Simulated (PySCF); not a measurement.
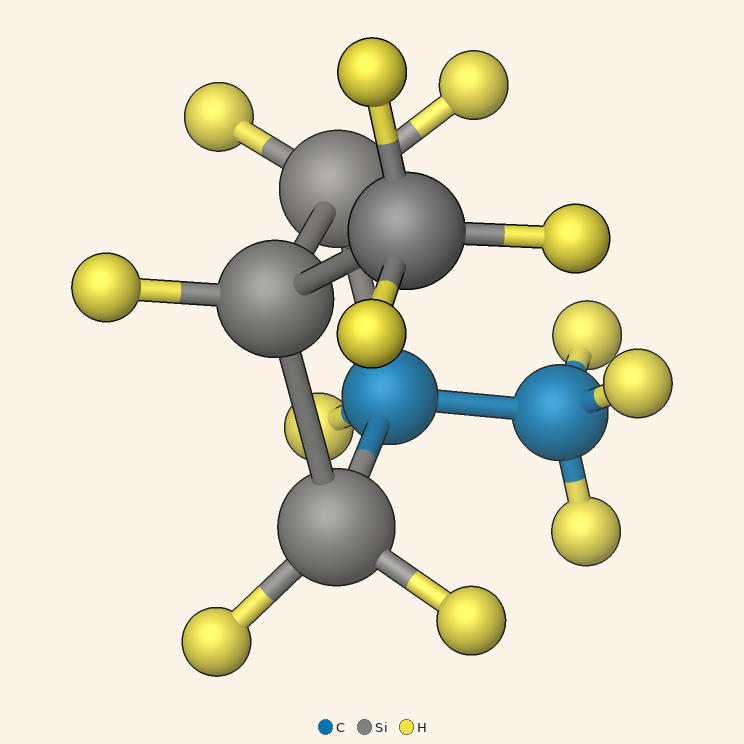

The geometry was computed by an optimisation with GFN2-xTB. No frequency run is at hand to confirm it as a minimum.

What is the molecular formula?

Answer. C2H12Si4, 18 atoms: 2 carbon, 12 hydrogen and 4 silicon.

Give a SMILES string for it.

Answer. C[C@H]1[SiH2][Si@@H]([SiH3])[SiH2]1

Time and hardware: the TDDFT wB97X-D/def2-SVPD run behind this (18 atoms in its input) needed 2.3 min of wall time on one thread of Intel Xeon at 2.5 GHz, with a peak memory of 1 GiB. The host was shared, so the time is rough.
